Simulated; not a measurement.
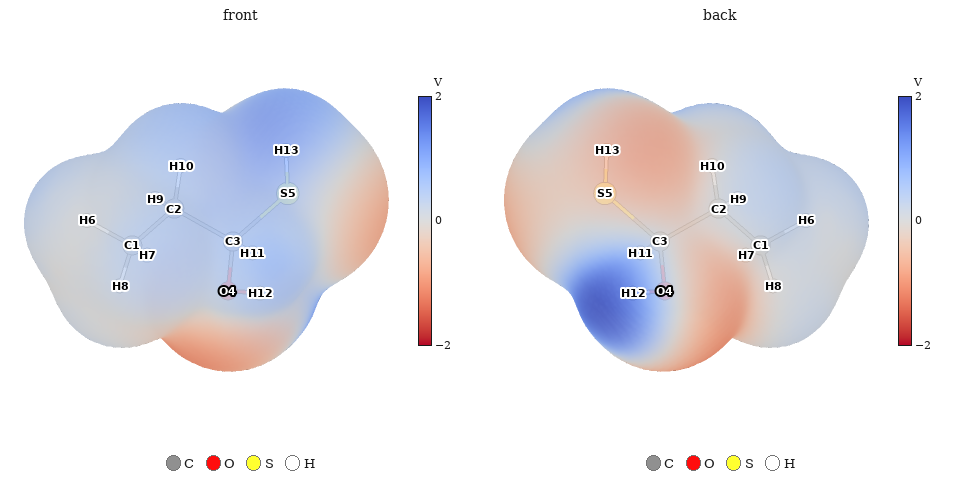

*C₃H₈OS (SMILES CCC(O)S). The molecular electrostatic potential painted on the density surface at 0.001 e/bohr³, seen from the front and from behind; the colour scale runs from red (negative) to blue (positive).*

All numbers below come from SCF B3LYP, Gaussian basis.

```xyz
13

C    -1.2537    0.9927    0.3125
C     0.0711    0.6480   -0.2278
C     0.3904   -0.7987    0.0866
O    -0.4172   -1.6609   -0.5436
S     2.1021   -1.2082   -0.4758
H    -1.5112    2.1038    0.0725
H    -1.3288    0.9102    1.3903
H    -2.0513    0.4489   -0.1649
H     0.0764    0.8228   -1.2712
H     0.8187    1.3327    0.2318
H     0.3571   -0.9772    1.2001
H     0.0849   -2.3700   -0.8947
H     2.6820   -0.2788    0.2992
```

Q: Describe the electrostatic potential map.

A: The most negative region (about −1.0 V) lies over O4, the most positive (about +1.8 V) over H12. O4 is a likely acceptor of a hydrogen bond.

Time and hardware: the run behind this (13 atoms in its input) needed 6.9 s of wall time on one thread of Arm Neoverse V2. The host was shared with other jobs. The program was a development build.
